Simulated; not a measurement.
# The 1T-SrClI monolayer under a gate

Aim: charge, voltage and capacitance of the 1T-SrClI monolayer in a field-effect set-up.

Main program and level: unnamed code; plane-wave DFT, PBE-D3(BJ), built-in PAW, in the first sound run; inputs show where later runs differ.

**1. Set-up**

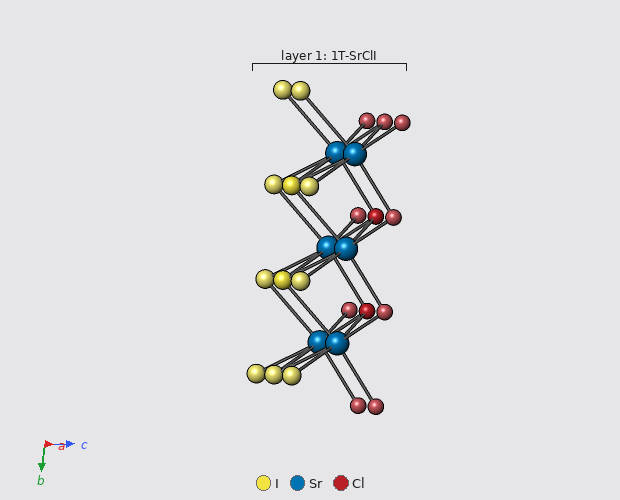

Start, viewed from the side, with the c axis across the page; iodine yellow, strontium blue, chlorine red. 1×2×1 cells are drawn. Some periodic images of atoms are drawn too.

The cell holds 3 atoms: 1 I, 1 Sr and 1 Cl. Cell: a = 4.265 Å, b = 4.265 Å, c = 38.357 Å, α = 90.0°, β = 90.0°, γ = 120.0°. Vacuum lies along c.

As a file:

```cif
data_structure
_symmetry_space_group_name_H-M 'P 1'
_symmetry_Int_Tables_number 1
_cell_length_a 4.2652
_cell_length_b 4.2652
_cell_length_c 38.3575
_cell_angle_alpha 90.000
_cell_angle_beta 90.000
_cell_angle_gamma 120.000
_cell_volume 604.31
loop_
_atom_site_label
_atom_site_type_symbol
_atom_site_fract_x
_atom_site_fract_y
_atom_site_fract_z
_atom_site_occupancy
I1 I 0.66667 0.33333 0.45232 1
Sr2 Sr 0.00000 0.00000 0.50812 1
Cl3 Cl 0.33333 0.66667 0.54768 1
```

**2. Relaxation**

The starting cell is a guess, so the in-plane lattice and the atoms are relaxed first, with the slab cut off from its images along the normal.

Contents of input.yaml:

```yaml
crystal:
  lattice:
    - [4.265215, 0.0, 0.0]
    - [-2.1326075, 3.6937845426, 0.0]
    - [0.0, 0.0, 38.3574781017]
  atoms:
    - { symbol: I, position: [0.6666666667, 0.3333333333, 0.4523237934] }
    - { symbol: Sr, position: [0.0, 0.0, 0.5081164853] }
    - { symbol: Cl, position: [0.3333333333, 0.6666666667, 0.5476762066] }
  periodic: [true, true, false]
kpoints:
  mp_grid: { grid: [12, 12, 1] }
hamiltonian:
  xc: pbe
  dispersion: d3bj
scf:
  occupations: { method: fermi_dirac, width: 0.05 }
  convergence: { dr2_threshold: 1.0e-09 }
relax:
  f_tol: 0.004
  max_steps: 90
  cell: {}
output:
  write_potential: true
  write_density: true
  volumetric_format: npy
```

Run with:

```
$ dft run input.yaml --threads 4 --pin off --max-ram 6144MiB --backend cpu --events-out ev --progress --plain --runs-dir out
```

Numbers of over 12 decimals in the logs are rounded to 6 here.

What it wrote:

```text
Warning: relax.cell: scf.convergence.dr2_threshold = 1e-9 eV is looser than the 1.60834876182e-10 eV advised for a relaxation that steers and ends on the stress (1e-10 eV for each atom of the cell: 3, times the square of relax.cell.stress_2d_tol = 0.05 N/m over 13.7 Å (the atoms' height at the walk's start and 5 Å past either face), 3.661e-2 GPa, over a crystal's default 0.05). What an SCF threshold leaves in a stress goes as its square root, and in the free energy as the threshold itself, and one threshold admits the most on a small cell: [figures from the program's tests cut] Set scf.convergence.dr2_threshold to 1.60834876182e-10 eV or tighter. [rest of the remark cut]
Engine: dft, aarch64-unknown-linux-gnu
Pseudopotentials: kind: paw
Pseudopotential: I, paw, valence charge 17, recommended cutoff 420 eV (normal), I.paw
Pseudopotential: Sr, paw, valence charge 10, recommended cutoff 420 eV (normal), Sr.paw
Pseudopotential: Cl, paw, valence charge 7, recommended cutoff 420 eV (normal), Cl.paw
Functional definition: PBE
  parameter kappa = 0.804
  parameter beta = 0.066725
  exchange = pbe_x(kappa = kappa, mu = beta*pi^2/3)
  correlation = pbe_c(beta = beta)
Crystal: 3 atoms, lattice volume = 604.314 Å³
Basis set: ecut = 420 eV, 11751 PW (Γ), exchange–correlation on 60×60×540 points (8 copies of the dense FFT grid, shifted against one another)
Bands: 21, of which v1, the nominal top of the filled ones, is band 17 counted from 1 (16 counted from 0)
Symmetry: 6 space group operations
Space group: P3m1 (ITA 156), of the structure as read, at distance tolerance 8.5e-5 Å
k-points: 19 of 144 (time reversal used)
Non-local potential: I, projectors of the file, l = 0: 2, l = 1: 2, l = 2: 2, l = 3: 2
Non-local potential: Sr, projectors of the file, l = 0: 3, l = 1: 2, l = 2: 2
Non-local potential: Cl, projectors of the file, l = 0: 2, l = 1: 2, l = 2: 2
PAW form: soft (Blöchl's): semilocal exchange-correlation on the pseudo side does not see the compensation charge
PAW one-centre angular grid: I, 590 points (default); XC on 64 Gauss nodes
PAW one-centre angular grid: Sr, 110 points (default); XC on 64 Gauss nodes
PAW one-centre angular grid: Cl, 110 points (default); XC on 64 Gauss nodes
Initial density: superposition of atomic densities (neutral atoms: chi_scale 0, normalization atom), corrected by the library's trained network
Initial wavefunctions: pseudopotential atomic-orbital guess
Functional: x = pbe(κ = 0.804, μ = 0.219515), c = pbe(β = 0.066725)
SCF iter   1: F=—  HF=-12143.203489 eV  |F-HF|=—  |Δ(HF+E_count)|=         —  Δρ=3.60e-4  dr2=3.11e-3  ethr=1.77e-3  ⟨swp⟩=22.4  Hψ=4585  notcnv=0
preconditioner: auto → Resta (q_TF=auto, 1.689 Å⁻¹)  ε∞=1.4  [insulator: Δε(μ)=3.550 eV  Ē_g=8.438 eV  σ=0.050 eV  W_gap=1.00  n_scr=20 (ndim 8)  ℏωp=5.7 eV  f_vac=0.805  D(μ)=0.00/eV (n_scr^D=0)  ε∞_Penn≈1.4  vacuum switching on, ρ_ref=5.2e-3 e/Å³]
SCF iter   2: F=—  HF=-12143.205930 eV  |F-HF|=—  |Δ(HF+E_count)|=   2.44e-3  Δρ=2.45e-4  dr2=1.57e-3  ethr=9.16e-6  ⟨swp⟩=4.4  Hψ=1314  notcnv=0
SCF iter   3: F=—  HF=-12143.205833 eV  |F-HF|=—  |Δ(HF+E_count)|=   9.72e-5  Δρ=1.16e-4  dr2=1.42e-4  ethr=4.62e-6  ⟨swp⟩=2.4  Hψ=544  notcnv=0
SCF iter   4: F=—  HF=-12143.206116 eV  |F-HF|=—  |Δ(HF+E_count)|=   2.83e-4  Δρ=3.76e-5  dr2=1.54e-5  ethr=4.18e-7  ⟨swp⟩=3.2  Hψ=698  notcnv=0
SCF iter   5: F=—  HF=-12143.206133 eV  |F-HF|=—  |Δ(HF+E_count)|=   1.73e-5  Δρ=1.25e-5  dr2=1.18e-6  ethr=4.53e-8  ⟨swp⟩=3.5  Hψ=761  notcnv=0
SCF iter   6: F=—  HF=-12143.205937 eV  |F-HF|=—  |Δ(HF+E_count)|=   1.97e-4  Δρ=4.17e-6  dr2=1.77e-7  ethr=3.48e-9  ⟨swp⟩=3.2  Hψ=806  notcnv=0
SCF iter   7: F=—  HF=-12143.205937 eV  |F-HF|=—  |Δ(HF+E_count)|=   1.54e-7  Δρ=1.46e-6  dr2=1.17e-8  ethr=5.20e-10  ⟨swp⟩=3.3  Hψ=784  notcnv=0
SCF iter   8: F=-12143.205937 eV  HF=-12143.205937 eV  |F-HF|=3.78e-9  |Δ(HF+E_count)|=   1.12e-7  Δρ=3.15e-7  dr2=7.86e-10  ethr=2.94e-12  ⟨swp⟩=11.4  Hψ=3722  notcnv=0
SCF 1 converged in 8 iterations: F = -12143.205937 eV  dr2 = 7.86e-10
  greatest PAW one-centre occupation: 0.999 electrons in one spin orbital (limit 2), on the I atom at site 0 (counted from 0), in its partial waves of l = 2
relax step   1: F+E_penalty+E_count = -12143.20593700 eV  Δ(F+E_penalty+E_count) = +0.000e0 eV  max|allowed force component| = 3.212e-1 eV/Å  Δτ_max = 0.0000 Å  P = +1.317 N/m  Ω = 604.314 Å³  fix = [c, alpha, beta]  reactions: c +0.000 N/m  (8 SCF iters, accepted)
Crystal: 3 atoms, lattice volume = 631.870 Å³
Basis set: ecut = 420 eV, 12471 PW (Γ), exchange–correlation on 60×60×540 points (8 copies of the dense FFT grid, shifted against one another)
Initial density: handed on by an earlier stage of this run
Initial wavefunctions: those handed on with the density
iter 1 solved again at ethr=1.21e-4 eV; its pass at ethr=3.10e-3 eV (dr2=4.12e-2 eV) is discarded
SCF iter   1: F=—  HF=-12143.292982 eV  |F-HF|=—  |Δ(HF+E_count)|=         —  Δρ=1.77e-3  dr2=4.06e-2  ethr=1.21e-4  ⟨swp⟩=2.6  Hψ=3803  notcnv=0
preconditioner: auto → Resta (q_TF=auto, 1.676 Å⁻¹)  ε∞=1.4  [insulator: Δε(μ)=3.946 eV  Ē_g=8.489 eV  σ=0.050 eV  W_gap=1.00  n_scr=38 (ndim 8)  ℏωp=5.5 eV  f_vac=0.812  D(μ)=0.00/eV (n_scr^D=0)  ε∞_Penn≈1.4  vacuum switching on, ρ_ref=5.2e-3 e/Å³]
SCF iter   2: F=—  HF=-12143.284888 eV  |F-HF|=—  |Δ(HF+E_count)|=   8.09e-3  Δρ=8.03e-4  dr2=6.33e-3  ethr=1.19e-4  ⟨swp⟩=4.8  Hψ=868  notcnv=0
SCF iter   3: F=—  HF=-12143.284077 eV  |F-HF|=—  |Δ(HF+E_count)|=   8.11e-4  Δρ=4.27e-4  dr2=1.34e-3  ethr=1.86e-5  ⟨swp⟩=3.4  Hψ=793  notcnv=0
SCF iter   4: F=—  HF=-12143.284045 eV  |F-HF|=—  |Δ(HF+E_count)|=   3.24e-5  Δρ=2.00e-4  dr2=4.52e-4  ethr=3.95e-6  ⟨swp⟩=2.9  Hψ=658  notcnv=0
SCF iter   5: F=—  HF=-12143.283992 eV  |F-HF|=—  |Δ(HF+E_count)|=   5.33e-5  Δρ=5.45e-5  dr2=2.34e-5  ethr=1.33e-6  ⟨swp⟩=2.4  Hψ=498  notcnv=0
SCF iter   6: F=—  HF=-12143.283991 eV  |F-HF|=—  |Δ(HF+E_count)|=   3.33e-7  Δρ=1.49e-5  dr2=1.11e-6  ethr=6.89e-8  ⟨swp⟩=3.4  Hψ=807  notcnv=0
SCF iter   7: F=—  HF=-12143.283797 eV  |F-HF|=—  |Δ(HF+E_count)|=   1.94e-4  Δρ=3.63e-6  dr2=4.95e-8  ethr=3.27e-9  ⟨swp⟩=2.4  Hψ=687  notcnv=0
SCF iter   8: F=—  HF=-12143.283797 eV  |F-HF|=—  |Δ(HF+E_count)|=   7.23e-8  Δρ=8.42e-7  dr2=2.74e-9  ethr=1.45e-10  ⟨swp⟩=2.7  Hψ=793  notcnv=0
SCF iter   9: F=-12143.283797 eV  HF=-12143.283797 eV  |F-HF|=5.04e-10  |Δ(HF+E_count)|=   4.75e-9  Δρ=2.11e-7  dr2=2.48e-10  ethr=2.94e-12  ⟨swp⟩=12.2  Hψ=3143  notcnv=0
SCF 2 converged in 9 iterations: F = -12143.283797 eV  dr2 = 2.48e-10
[...]
SCF iter   8: F=-12143.317511 eV  HF=-12143.317511 eV  |F-HF|=1.94e-9  |Δ(HF+E_count)|=  4.26e-10  Δρ=3.19e-7  dr2=7.07e-10  ethr=2.94e-12  ⟨swp⟩=11.8  Hψ=3727  notcnv=0
SCF 3 converged in 8 iterations: F = -12143.317511 eV  dr2 = 7.07e-10
relax step   3: F+E_penalty+E_count = -12143.31751066 eV  Δ(F+E_penalty+E_count) = -3.371e-2 eV  max|allowed force component| = 1.393e-1 eV/Å  Δτ_max = 0.0553 Å  P = +0.660 N/m  Ω = 659.812 Å³  energy of the carried Pulay correction = -4.227e-4 eV  fix = [c, alpha, beta]  reactions: c +0.000 N/m  (8 SCF iters, accepted)
[...]
relax step   4: F+E_penalty+E_count = -12143.32889694 eV  Δ(F+E_penalty+E_count) = -1.139e-2 eV  max|allowed force component| = 4.555e-2 eV/Å  Δτ_max = 0.0336 Å  P = +0.129 N/m  Ω = 682.532 Å³  energy of the carried Pulay correction = -5.853e-4 eV  fix = [c, alpha, beta]  reactions: c +0.000 N/m  (8 SCF iters, accepted)
[...]
relax step   5: F+E_penalty+E_count = -12143.32925111 eV  Δ(F+E_penalty+E_count) = -3.542e-4 eV  max|allowed force component| = 4.668e-2 eV/Å  Δτ_max = 0.0115 Å  P = -0.020 N/m  Ω = 685.389 Å³  energy of the carried Pulay correction = -6.053e-4 eV  fix = [c, alpha, beta]  reactions: c -0.000 N/m  (7 SCF iters, accepted)
[...]
relax step   6: F+E_penalty+E_count = -12143.32944687 eV  Δ(F+E_penalty+E_count) = -1.958e-4 eV  max|allowed force component| = 6.467e-3 eV/Å  Δτ_max = 0.0059 Å  P = -0.003 N/m  Ω = 684.873 Å³  energy of the carried Pulay correction = -6.017e-4 eV  fix = [c, alpha, beta]  reactions: c -0.000 N/m  (7 SCF iters, accepted)
[...]
relax step   7: F+E_penalty+E_count = -12143.32945079 eV  Δ(F+E_penalty+E_count) = -3.918e-6 eV  max|allowed force component| = 1.415e-4 eV/Å  Δτ_max = 0.0007 Å  P = -0.000 N/m  Ω = 684.864 Å³  energy of the carried Pulay correction = -6.016e-4 eV  fix = [c, alpha, beta]  reactions: c -0.000 N/m  (5 SCF iters, accepted)
Basis set: ecut = 420 eV, 13443 PW (Γ), exchange–correlation on 64×64×540 points (8 copies of the dense FFT grid, shifted against one another)
Initial wavefunctions: pseudopotential atomic-orbital guess (no wavefunctions were taken with the density)
iter 1 solved again at ethr=1.30e-5 eV; its pass at ethr=3.10e-3 eV (dr2=4.43e-3 eV) is discarded
SCF iter   1: F=—  HF=-12143.302267 eV  |F-HF|=—  |Δ(HF+E_count)|=         —  Δρ=3.73e-4  dr2=4.08e-5  ethr=1.30e-5  ⟨swp⟩=3.8  Hψ=5591  notcnv=0
eigensolver tolerance schedule: the retry pair's looser diagonalisation over-reported the residual by 107.65 of it (diagonalisation noise at 0.83 of the residual, at the tolerance the schedule requests for it); recorded, not acted on — ethr = c·dr2/N_el stays at c = 1.0e-1
preconditioner: auto → Resta (q_TF=auto, 1.654 Å⁻¹)  ε∞=1.4  [insulator: Δε(μ)=4.376 eV  Ē_g=8.413 eV  σ=0.050 eV  W_gap=1.00  n_scr=50 (ndim 8)  ℏωp=5.3 eV  f_vac=0.815  D(μ)=0.00/eV (n_scr^D=0)  ε∞_Penn≈1.4  vacuum switching on, ρ_ref=5.1e-3 e/Å³]
SCF iter   2: F=—  HF=-12143.320428 eV  |F-HF|=—  |Δ(HF+E_count)|=   1.82e-2  Δρ=1.87e-4  dr2=1.59e-5  ethr=1.20e-7  ⟨swp⟩=4.5  Hψ=1045  notcnv=0
SCF iter   3: F=—  HF=-12143.326627 eV  |F-HF|=—  |Δ(HF+E_count)|=   6.20e-3  Δρ=1.00e-4  dr2=3.49e-6  ethr=4.69e-8  ⟨swp⟩=3.1  Hψ=651  notcnv=0
SCF iter   4: F=—  HF=-12143.329413 eV  |F-HF|=—  |Δ(HF+E_count)|=   2.79e-3  Δρ=4.07e-5  dr2=1.04e-6  ethr=1.03e-8  ⟨swp⟩=3.7  Hψ=797  notcnv=0
SCF iter   5: F=—  HF=-12143.330116 eV  |F-HF|=—  |Δ(HF+E_count)|=   7.02e-4  Δρ=5.03e-6  dr2=1.63e-7  ethr=3.05e-9  ⟨swp⟩=2.8  Hψ=656  notcnv=0
SCF iter   6: F=—  HF=-12143.330133 eV  |F-HF|=—  |Δ(HF+E_count)|=   1.68e-5  Δρ=8.33e-7  dr2=4.61e-9  ethr=4.80e-10  ⟨swp⟩=3.1  Hψ=660  notcnv=0
SCF iter   7: F=-12143.330133 eV  HF=-12143.330133 eV  |F-HF|=8.24e-8  |Δ(HF+E_count)|=   7.49e-7  Δρ=2.43e-7  dr2=3.23e-10  ethr=2.94e-12  ⟨swp⟩=20.1  Hψ=3979  notcnv=0
SCF 8 converged in 7 iterations: F = -12143.330133 eV  dr2 = 3.23e-10
relax step   8: F+E_penalty+E_count = -12143.33013342 eV  Δ(F+E_penalty+E_count) = -6.826e-4 eV  max|allowed force component| = 1.564e-4 eV/Å  Δτ_max = 0.0000 Å  P = +0.005 N/m  Ω = 684.864 Å³  fix = [c, alpha, beta]  reactions: c +0.000 N/m  stress off target by 4.54e-3 N/m on what of the cell is left free  SCF on the basis re-selected at this cell (its energy is not comparable with the rows above)  (7 SCF iters)
basis re-selected at this cell: Δ(F+E_penalty+E_count) = -6.826e-4 eV, ΔP = +0.005 N/m vs the last step (what re-selecting the basis moved, of the pressure what is left beyond the Pulay correction that the steps carried, after the strain that the cell walked since its last selection, with what the two solves' SCF thresholds leave and, on support functions, any second-order correction that the steps lacked; it is no measure of the basis error at this ecutwfc). The dense FFT grid was sized anew with the basis: this SCF ran on 32×32×270 points, the steps before it on 30×30×270, so part of this shift can come from that change (see relax.cell in the input reference). [rest of the remark cut]
WARN: The output density's exchange-correlation potential varies sharply where the density is thin. Do not read a vacuum level from v_tot or v_xc, or from such a field of the output density. On a cell that repeats whose density bears no net charge and no dipole along the vacuum's axis use v_es (v_loc + v_h of the components); under efield.dipole_correction with no amplitude use v_es + v_field, which holds any externa [...]
SCF converged after 7 iterations
Free energy (F): -12143.330133 eV
Harris-Foulkes:  -12143.330133 eV  (|F-HF|=8.24e-8)
Internal energy: -12143.330133 eV  (E = F + TS)
E sigma→0 (E₀):  -12143.330133 eV
Fermi energy:    -4.392369 eV
--- Per-component energies (eV) ---
  E_band       = -881.471499
  E_kinetic    = 595.050331
  E_local      = -49697.965236  (includes V_loc(G=0)·N_el)
  E_nonlocal   = 140.143678
  E_hartree    = 24474.906998
  E_xc         = -408.993573
  E_vxc        = -413.205049  (∫ρ·V_xc dr)
  E_paw        = -8170.908457  (= ΣΔE_a)
  E_vpaw       = -455.310446  (= ΣTr[D̂ρ^β])
  E_aug_tail   = 0.000077  (compensation charges beyond the density's cutoff)
  E_ewald      = 20924.913220
  E_disp       = -0.477170  (pairwise vdW)
  E_smearing   = -0.000000  (= −TS)
  E_closure    = 0.000000  (closes the sum)
  Σ components = -12143.330133   (vs F -12143.330133, Δ=0.00e0)
--- Forces (eV/Å), atoms counted from 1 ---
  atom   1  I     -0.00000000    -0.00000000     0.00015548
  atom   2  Sr     0.00000000     0.00000000    -0.00001669
  atom   3  Cl     0.00000000     0.00000000    -0.00014142
  max |Σ_I F_I| component: 2.64e-6 eV/Å
--- 2D stress c σ (N/m, compression-positive) ---
        0.004536       0.000000      -0.000000
        0.000000       0.004536      -0.000000
       -0.000000      -0.000000       0.000000
  P = ½ c Tr σ = 0.0045 N/m
--- Band table (eV; the first three rows and the last of 19) ---
  k-point 0: bands = [... 13 lower, -8.8453, -7.2984, -6.5966, -6.5966, -2.2026 (-2.2026°), -1.2814, -1.2814, -1.1783]
  k-point 1: bands = [... 13 lower, -8.8404, -7.2781, -6.7213, -6.6252, -2.0729 (-2.0729°), -1.4274 (-1.4274°), -1.1991, -1.0146]
  k-point 2: bands = [... 13 lower, -8.8277, -7.2620, -6.9948, -6.6995, -1.8449 (-1.8449°), -1.5297 (-1.5297°), -0.9723, -0.8420]
  k-point 18: bands = [... 13 lower, -8.6352, -7.6156, -7.5042, -7.2197, -1.3163, -1.0281, -0.6293, 0.2243]
  ° read free of the cell's end (the report's vacuum.weakly_bound_levels)
--- Relaxed structure (7 steps of the walk, 7 accepted, 1 SCFs on fresh bases) ---
  F+E_penalty+E_count = -12143.33013342 eV   max|allowed force component| = 1.564e-4 eV/Å   (the final SCF, on the basis selected at the relaxed cell)
  cell:  # Å, volume = 684.8644 Å³
    - [4.540587, 0.0, 0]
    - [-2.270293, 3.932263, 0]
    - [0, 0, 38.3574781017]
  atoms:
    - { symbol: I, position: [0.666667, 0.333333, 0.457621] }
    - { symbol: Sr, position: [0, 0, 0.508106] }
    - { symbol: Cl, position: [0.333333, 0.666667, 0.542389] }
```

Wall time 45 s (4 threads of Arm Neoverse V2, shared host); peak memory 1.1 GiB; 2.9 min of CPU time.

Relaxation path:

```tsv
step	energy less that of the first step (eV)	largest force component (eV/Å)	volume (Å³)
1	0.0000	0.3212	604.31
2	-0.0779	0.0828	631.87
3	-0.1116	0.1393	659.81
4	-0.1230	0.0456	682.53
5	-0.1233	0.0467	685.39
6	-0.1235	0.0065	684.87
7	-0.1235	0.0001	684.86
8*	-0.1242	0.0002	684.86
```

Relaxation steps marked * repeat the geometry before them on a plane-wave basis chosen anew for their cell, so energy and pressure can jump there.

The run keeps the 6 symmetry operations that it works with, so distortions that break them were not tested.

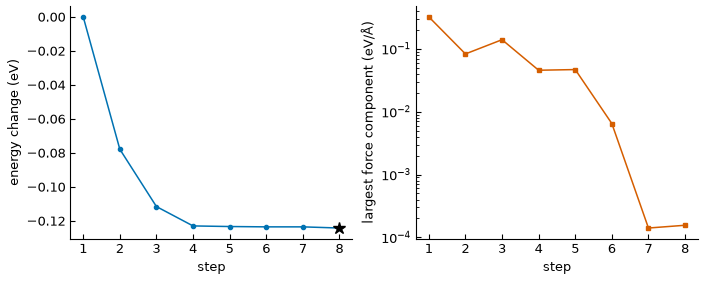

Energy and largest force along the relaxation. Stars mark steps on a basis chosen anew.

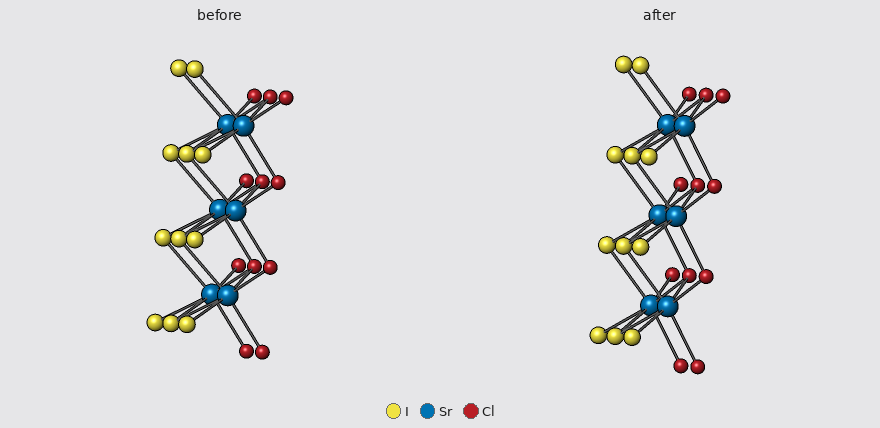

Before and after, at one scale.

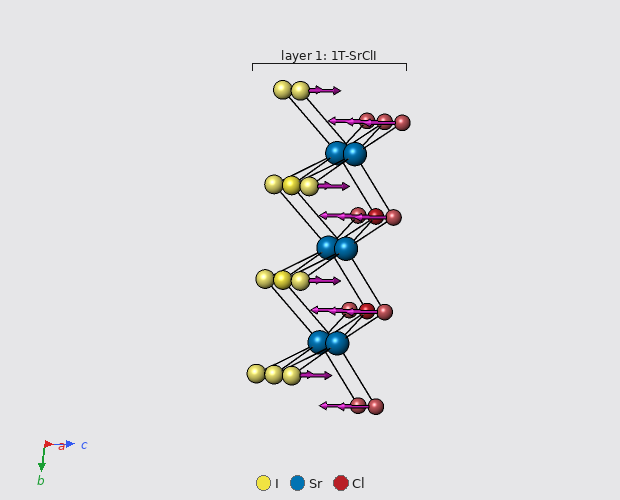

Displacements in the relaxation, exaggerated, measured against the changing cell; the longest in the cell stands for 0.20 Å. 1×2×1 cells are drawn. Some periodic images of atoms are drawn too.

```tsv
cell as run	before	after	change
a (Å)	4.265	4.541	+6.5 %
b (Å)	4.265	4.541	+6.5 %
```

The atoms that moved most (Å, along periodic axes as changes of fractional coordinates times the final cell, across vacuum about the mean position):

```tsv
atom	dx	dy	dz	length
I1	0.000	0.000	0.203	0.203
Cl3	0.000	0.000	-0.203	0.203
```

Final coordinates:

```
I Sr Cl
1.0
     4.54059    0.00000    0.00000
    -2.27029    3.93226    0.00000
     0.00000    0.00000   38.35748
I Sr Cl
1 1 1
Direct
  0.66667 0.33333 0.45762
  0.00000 0.00000 0.50811
  0.33333 0.66667 0.54239
```

This step gave:

```
gap on the k-mesh : 4.394 eV
```

The lattice constant a goes from 4.265 to 4.541 Å.

[end of part 1 of 3]

[Logs are printed without paths, hosts, clocks, repeated set-up lines and the standing remarks that a program may print on its own settings, such as how far it seeks lower states.]

[Hosts, paths, dates, database ids (printed as entryN), source tags and the programs' standing remarks are cut or masked in the printed files.]

[Maps of the electrostatic potential energy from the program leave out the sawtooth potential of an applied field or a dipole correction, so their vacuum need not be flat; planar profiles and work functions include it.]
